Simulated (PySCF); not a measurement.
C$_{5}$H$_{12}$N$_{2}$Si (SMILES CN([SiH3])/N=C\C1CC1)

The calculation's input:

```
{"job": {"kind": "nmr", "xc": "PBE0", "basis": "pcSseg-1"}, "charge": 0, "multiplicity": 1}
C     -2.495006    -1.791603     0.237279
N     -1.483143    -0.765740     0.062564
Si    -1.739826     0.534156    -1.063813
N     -0.463303    -1.004997     0.914592
C      0.701901    -0.510684     0.882078
C      1.366217     0.402423    -0.064530
C      2.040398     1.644910     0.464226
C      2.867023     0.505489    -0.031499
H     -2.234334    -2.689953    -0.329260
H     -2.549245    -2.054741     1.293535
H     -3.462409    -1.430601    -0.101167
H     -1.152625     0.255429    -2.383317
H     -3.191595     0.631892    -1.197791
H     -1.190806     1.757561    -0.485426
H      1.317588    -0.842858     1.712324
H      0.896806     0.481393    -1.036324
H      1.981991     2.545613    -0.127913
H      1.999153     1.819976     1.528850
H      3.386685     0.615275    -0.971283
H      3.399380    -0.092261     0.693842
```

Run with:

```sh
OMP_NUM_THREADS=1 python probes_run.py task.json out
```

Geometry: GFN2-xTB.

All numbers below come from PySCF, PBE0/pcSseg-1, SCF density, gas phase, non-relativistic.

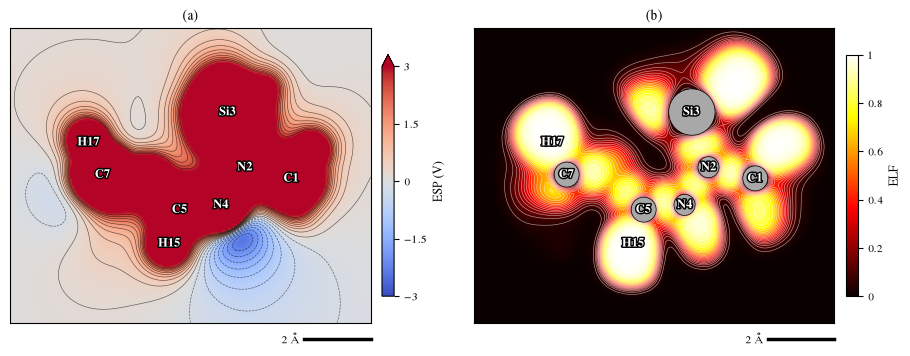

Figure 1. (a) electrostatic potential; (b) ELF on the plane of atoms C1, N2 and Si3. Grey discs cover the atomic cores in the ELF map.

What do the fields say about this system?

- The section cuts through C, N, Si and H sites.
- C–N (1.27 Å): the ELF peaks at about 0.90 between the atoms (a multiple bond).
- N–N (1.35 Å): the ELF peaks at about 0.90 between the atoms: a covalent bond.
- Si–N (1.74 Å): the ELF peaks at about 0.90 between the atoms; a polar covalent bond.
- C–H (1.09 Å): the ELF climbs to about 1 towards the hydrogen, as it does in any bond to H: a covalent bond by its length.
- C–N (1.45 Å): the ELF peaks at about 0.95 between the atoms (a covalent bond).
- The ELF also peaks beside N4, away from the bonds: lone-pair regions.
- In this plane, outside the dense part of the molecule, the potential is most negative (−2.4 V) near N4.

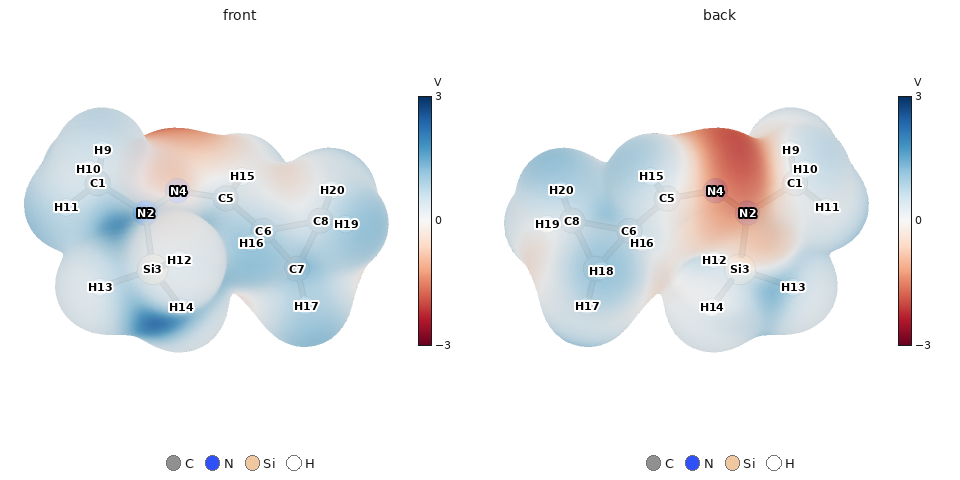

Figure 2. The electrostatic potential painted on the density surface at 0.004 e/bohr³, seen from the front and from behind; red is negative and blue positive.

Which sites attract a positive test charge, and which a negative one?

A positive charge is drawn to the negative regions and a negative charge to the positive ones. The most negative region (about −1.9 V, or −44 kcal/mol for a unit charge) lies over N4, the most positive (about +1.9 V, or +44 kcal/mol for a unit charge) over Si3. N4 is a likely acceptor of a hydrogen bond.

Run time: the PBE0/pcSseg-1 NMR shielding run behind this (20 atoms in its input) needed 73 s on one thread of Arm Neoverse V1, with a peak memory of 0.92 GiB. The host was shared, so the time is rough.
